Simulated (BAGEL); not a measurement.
# C3H3FO+ (SMILES O=C[CH+][CH]F) at UHF/6-31G(d) (density fitting with qzvpp-jkfit, spherical functions)

Aim: the vertical doublet–quartet gap of C3H3FO+ at UHF/6-31G* (density fitting with qzvpp-jkfit, spherical functions), from 2 runs. 

The calculation is run with BAGEL 1.2.2.

### Step 1. The system as given

The species is C3H3FO+ (8 atoms), meant as a doublet with charge +1. As SMILES, `O=C[CH+][CH]F`. The coordinates come from a GFN2-xTB relaxation. This is one conformer, not always the lowest.

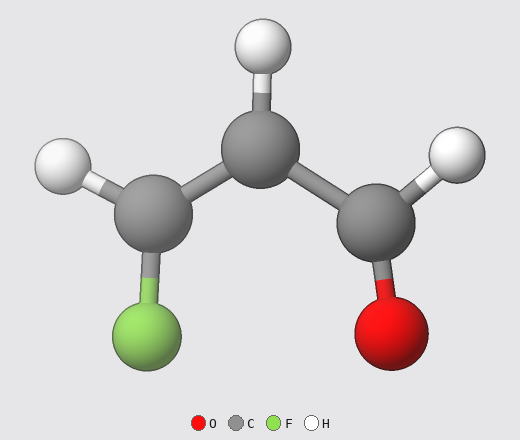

Viewed from a chosen angle; oxygen red, carbon grey, fluorine green, hydrogen white.

### Step 2. A single-point energy at UHF/6-31G(d) (density fitting with qzvpp-jkfit, spherical functions)

Input file hf.json:

```json
{ "bagel" : [

{
  "title" : "molecule",
  "basis" : "6-31gs.json",
  "df_basis" : "qzvpp-jkfit",
  "angstrom" : true,
  "geometry" : [
    { "atom" : "O", "xyz" : [      -1.062020,       0.458490,       1.557490 ] },
    { "atom" : "C", "xyz" : [       0.008780,       0.570000,       1.084550 ] },
    { "atom" : "C", "xyz" : [       0.528960,       0.077050,      -0.192230 ] },
    { "atom" : "C", "xyz" : [      -0.313010,      -0.615590,      -0.977330 ] },
    { "atom" : "F", "xyz" : [      -1.541510,      -0.866090,      -0.670790 ] },
    { "atom" : "H", "xyz" : [       0.832510,       1.125540,       1.622510 ] },
    { "atom" : "H", "xyz" : [       1.550370,       0.270870,      -0.476290 ] },
    { "atom" : "H", "xyz" : [      -0.004080,      -1.020270,      -1.947900 ] }
  ]
},

{ "title" : "uhf", "charge" : 1, "nopen" : 1 },

{ "title" : "print", "file" : "orbitals.molden", "orbitals" : true }

]}
```

The basis set 6-31G* is read from a file made from the Basis Set Exchange's data (not shown).

Started as:

```sh
$ BAGEL_NUM_THREADS=1 BAGEL hf.json > hf.out
```

Log:

```text
* using 1 threads per process

  ===============================================================
  ===============================================================

  *** Geometry ***

  { "atom" : "O", "xyz" : [     -2.006927,      0.866421,      2.943230 ] },
  { "atom" : "C", "xyz" : [      0.016592,      1.077144,      2.049502 ] },
  { "atom" : "C", "xyz" : [      0.999590,      0.145603,     -0.363262 ] },
  { "atom" : "C", "xyz" : [     -0.591503,     -1.163297,     -1.846886 ] },
  { "atom" : "F", "xyz" : [     -2.913032,     -1.636673,     -1.267609 ] },
  { "atom" : "H", "xyz" : [      1.573216,      2.126962,      3.066100 ] },
  { "atom" : "H", "xyz" : [      2.929775,      0.511870,     -0.900058 ] },
  { "atom" : "H", "xyz" : [     -0.007710,     -1.928031,     -3.680998 ] },

  Number of auxiliary basis functions:      433

  Since a DF basis is specified, we compute 2- and 3-index integrals:
    o Being stored without compression. Storage requirement is 0.020 GB

  Number of basis functions:       76
  Number of electrons      :       38

    * METHOD: MOLECULE                             0.31

  *** Open-shell HF ***

  === Nuclear Repulsion ===
   162.0359002782

      * DIIS with orbital gradients will be used.

  === UHF iteration (6-31gs.json) ===
      0       -288.94881274          0.05236181           0.10
      1       -289.06480048          0.04524070           0.10
      2       -289.13192422          0.03589828           0.10
      3       -289.25144300          0.00220229           0.10
      4       -289.25318026          0.00109465           0.10
      5       -289.25399188          0.00051896           0.11
      6       -289.25468825          0.00038224           0.10
      7       -289.25534615          0.00035028           0.10
      8       -289.25639714          0.00031113           0.10
      9       -289.25793740          0.00026559           0.10
     10       -289.25865340          0.00017940           0.10
     11       -289.25866318          0.00009267           0.10
     12       -289.25865289          0.00005252           0.10
     13       -289.25867412          0.00003199           0.10
     14       -289.25867553          0.00002065           0.10
     15       -289.25867655          0.00001692           0.12
     16       -289.25867721          0.00001605           0.10
     17       -289.25867817          0.00001516           0.10
     18       -289.25867941          0.00001353           0.10
     19       -289.25868180          0.00001035           0.10
     20       -289.25868339          0.00000658           0.10
     21       -289.25868423          0.00000417           0.10
     22       -289.25868445          0.00000269           0.10
     23       -289.25868450          0.00000153           0.10
     24       -289.25868451          0.00000112           0.10
     25       -289.25868451          0.00000096           0.10
     26       -289.25868451          0.00000085           0.10
[... 5 lines of this table left out ...]
     32       -289.25868453          0.00000019           0.10
     33       -289.25868453          0.00000013           0.10
     34       -289.25868453          0.00000012           0.10
     35       -289.25868453          0.00000009           0.10
     36       -289.25868453          0.00000007           0.10
     37       -289.25868453          0.00000006           0.10
     38       -289.25868453          0.00000005           0.10
     39       -289.25868453          0.00000004           0.10
     40       -289.25868453          0.00000003           0.10
     41       -289.25868453          0.00000003           0.10
     42       -289.25868453          0.00000002           0.10
     43       -289.25868453          0.00000001           0.10
     44       -289.25868453          0.00000001           0.10
    * SCF iteration converged.

    * S^2 (UHF) is 0.9248

    * Permanent dipole moment:
           (   -1.953648,     0.180283,     1.595445) a.u.

    * METHOD: UHF                                  4.65

    * METHOD: PRINT                                0.01

  ===============================================================
```

Run time: 5.4 s. Hardware: 1 thread of Intel Xeon Platinum 8259CL at 2.50GHz (Skylake/Cascade Lake), shared host; peak memory 0.096 GiB.

### Step 3. The quartet at the same level

Input file hf.json:

```json
{ "bagel": [

{
  "title": "molecule",
  "basis": "6-31gs.json",
  "df_basis": "qzvpp-jkfit",
  "angstrom": "true",
  "geometry": [
    { "atom": "O", "xyz": [   -1.062020,    0.458490,    1.557490 ] },
    { "atom": "C", "xyz": [    0.008780,    0.570000,    1.084550 ] },
    { "atom": "C", "xyz": [    0.528960,    0.077050,   -0.192230 ] },
    { "atom": "C", "xyz": [   -0.313010,   -0.615590,   -0.977330 ] },
    { "atom": "F", "xyz": [   -1.541510,   -0.866090,   -0.670790 ] },
    { "atom": "H", "xyz": [    0.832510,    1.125540,    1.622510 ] },
    { "atom": "H", "xyz": [    1.550370,    0.270870,   -0.476290 ] },
    { "atom": "H", "xyz": [   -0.004080,   -1.020270,   -1.947900 ] }
  ]
},
{
  "title": "uhf",
  "charge": 1,
  "nopen": 3
},
{
  "title": "print",
  "file": "orbitals.molden",
  "orbitals": "true"
}

]}
```

The basis set 6-31G* is read from a file made from the Basis Set Exchange's data (not shown).

Started as:

```sh
$ BAGEL_NUM_THREADS=1 BAGEL hf.json > hf.out
```

Log:

```text
* using 1 threads per process

  ===============================================================
  ===============================================================

  *** Geometry ***

  { "atom" : "O", "xyz" : [     -2.006927,      0.866421,      2.943230 ] },
  { "atom" : "C", "xyz" : [      0.016592,      1.077144,      2.049502 ] },
  { "atom" : "C", "xyz" : [      0.999590,      0.145603,     -0.363262 ] },
  { "atom" : "C", "xyz" : [     -0.591503,     -1.163297,     -1.846886 ] },
  { "atom" : "F", "xyz" : [     -2.913032,     -1.636673,     -1.267609 ] },
  { "atom" : "H", "xyz" : [      1.573216,      2.126962,      3.066100 ] },
  { "atom" : "H", "xyz" : [      2.929775,      0.511870,     -0.900058 ] },
  { "atom" : "H", "xyz" : [     -0.007710,     -1.928031,     -3.680998 ] },

  Number of auxiliary basis functions:      433

  Since a DF basis is specified, we compute 2- and 3-index integrals:
    o Being stored without compression. Storage requirement is 0.020 GB

  Number of basis functions:       76
  Number of electrons      :       38

    * METHOD: MOLECULE                             0.26

  *** Open-shell HF ***

  === Nuclear Repulsion ===
   162.0359002782

      * DIIS with orbital gradients will be used.

  === UHF iteration (6-31gs.json) ===
      0       -288.81818811          0.04787037           0.10
      1       -288.91498917          0.04721736           0.10
      2       -288.99429278          0.03827963           0.10
      3       -289.15991276          0.00425146           0.10
      4       -289.17174544          0.00276283           0.10
      5       -289.17621657          0.00148590           0.10
      6       -289.17793012          0.00042449           0.11
      7       -289.17803911          0.00017839           0.10
      8       -289.17808458          0.00011077           0.10
      9       -289.17810403          0.00008507           0.10
     10       -289.17812304          0.00005594           0.10
     11       -289.17813065          0.00003236           0.10
     12       -289.17813164          0.00001764           0.10
     13       -289.17813222          0.00001386           0.11
     14       -289.17813248          0.00000726           0.10
     15       -289.17813255          0.00000384           0.10
     16       -289.17813257          0.00000255           0.11
     17       -289.17813259          0.00000094           0.10
     18       -289.17813259          0.00000049           0.09
     19       -289.17813259          0.00000026           0.10
     20       -289.17813259          0.00000011           0.10
     21       -289.17813259          0.00000007           0.10
     22       -289.17813259          0.00000004           0.10
     23       -289.17813259          0.00000003           0.10
     24       -289.17813259          0.00000002           0.10
     25       -289.17813259          0.00000001           0.10
    * SCF iteration converged.

    * S^2 (UHF) is 3.7845

    * Permanent dipole moment:
           (   -1.981697,    -0.600810,     0.118445) a.u.

    * METHOD: UHF                                  2.75

    * METHOD: PRINT                                0.01

  ===============================================================
```

Run time: 3.3 s. Hardware: 1 thread of Intel Xeon Platinum 8259CL at 2.50GHz (Skylake/Cascade Lake), shared host; peak memory 0.096 GiB.

### Step 4. What came out

At UHF/6-31G* (density fitting with qzvpp-jkfit, spherical functions):

| quantity | value |
| --- | --- |
| doublet: total energy | -289.25868 Eh |
| doublet: ⟨S²⟩ | 0.925 |
| quartet: total energy | -289.17813 Eh |
| quartet: ⟨S²⟩ | 3.784 |
| vertical energy of the quartet above the doublet | 2.192 eV |

At this shape the quartet lies 2.19 eV (51 kcal/mol) above the doublet. ⟨S²⟩ (doublet) is 0.92 where a pure doublet has 0.75: the reference is spin-contaminated.
